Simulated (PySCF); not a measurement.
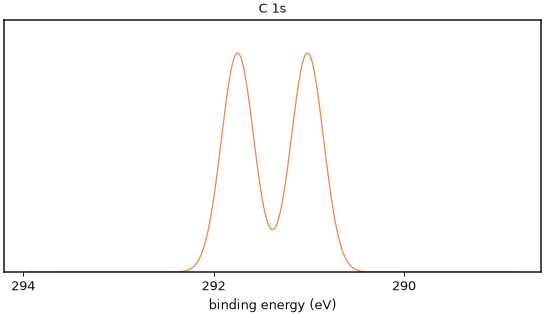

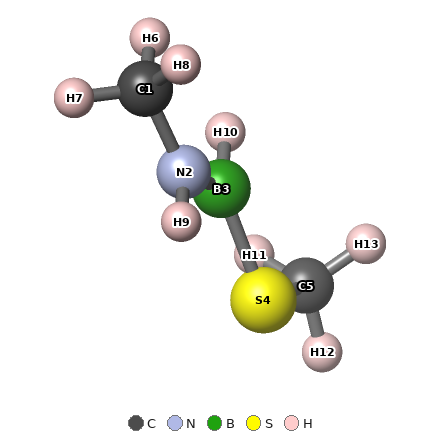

Simulated XPS of C₂H₈BNS, SMILES CNBSC. Vertical core-electron binding energies by ΔSCF (SCAN, pcX-2 on the ionised atom, pcseg-1 elsewhere, spin-free X2C; PySCF, at a GFN2-xTB geometry (no frequency check)), gas phase, against the vacuum level. One atom of each kind was ionised; within a panel, areas follow the number of like atoms, Gaussians of 0.4 eV full width. Only the regions named are shown.

**Which atoms give which peak?**

```tsv
level	atoms	binding energy (eV)
C 1s	C1	291.7
C 1s	C5	291.0
```

**How large is the chemical shift across the C 1s region?**

0.7 eV, from C5 at 291.0 eV to C1 at 291.7 eV.

Note: one conformer of a flexible molecule; the tight-binding geometry is rougher than a DFT one and adds to the error.

Cost: the PySCF run behind this (13 atoms in its input) took 88 s on one thread of Arm Neoverse N1, with a peak memory of 0.59 GiB. The host was shared with other jobs.
